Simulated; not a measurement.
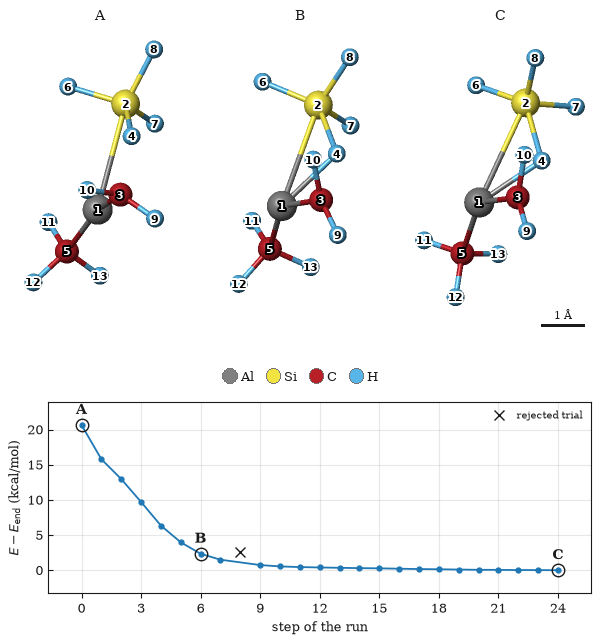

Frames of a constrained relaxation of C2H9AlSi, marked on the history of the run. Style: ball-and-stick. Shown from a free direction.

The reaction that was planned forms Si2–H4 and breaks Al1–Si2, C3–H4 (atoms numbered from 1 in input order).

All numbers below come from RKS PBE0-D4/def2-SVP. Settings: held fixed: the distance between atoms 2 (Si) and 4 (H), the distance between atoms 1 (Al) and 2 (Si), the distance between atoms 3 (C) and 4 (H), counting from 1; force threshold 0.04 eV/Å; at most 150 steps.

Question: What happens along the run?

Answer: The energy falls by 20.6 kcal/mol in 23 accepted moves (24 points after the start). Largest force component left free by the constraints: 0.5 eV/Å at the start, 0.032 eV/Å at the end. The line search rejected the trial step at point 8 of the run, counted from 0. The forces were under the threshold at step 21 (counted from 0), but the run went on from there. H10 moves most after the best rigid fit: 1.32 Å. Largest moves by element: H 1.32 Å, Al 0.46 Å, C 0.22 Å, Si 0.03 Å. Near-neighbour distances that change, for instance: Al1–H4 2.000 → 1.768 Å, Al1–C5 2.023 → 1.952 Å, Al1–C3 1.905 → 1.847 Å, Si2–H6 1.475 → 1.504 Å. Bond angles that change, for instance: Al1–Si2–H8 146.8° → 116.5°, H4–Si2–H7 124.1° → 97.1°, Al1–Si2–H7 95.8° → 117.3°. From step 0 to 6: H10 moves most (0.98 Å), energy −18.3 kcal/mol. From step 6 to 24: H11 moves most (0.85 Å), energy −2.34 kcal/mol.

```csv
step,"E − E(0), kcal/mol","largest force component, eV/Å",note
0,0.00,0.4979,
1,-4.86,0.5339,
2,-7.68,1.0929,
3,-10.94,1.2027,
4,-14.31,1.2701,
5,-16.68,1.2488,
6,-18.31,0.8282,
7,-19.15,0.9079,
8,-18.01,0.7965,rejected
9,-19.91,0.0702,
10,-20.11,0.0740,
11,-20.20,0.0913,
12,-20.26,0.1033,
13,-20.30,0.0889,
14,-20.35,0.1505,
15,-20.38,0.1746,
16,-20.43,0.1529,
17,-20.48,0.1122,
18,-20.51,0.1735,
19,-20.55,0.1257,
20,-20.59,0.0412,
21,-20.60,0.0226,
22,-20.63,0.0323,
23,-20.63,0.1077,
24,-20.65,0.0317,
```

A run of the PBE0-D4/def2-SVP calculation behind this (13 atoms in its input) took 64 s of wall time on 4 threads of Arm Neoverse N1. Launch command: `dft run in.yaml --threads 4 --pin off --events-out ev --progress --plain --max-ram 9574MiB`. The host was shared with other jobs. The program was a development build.
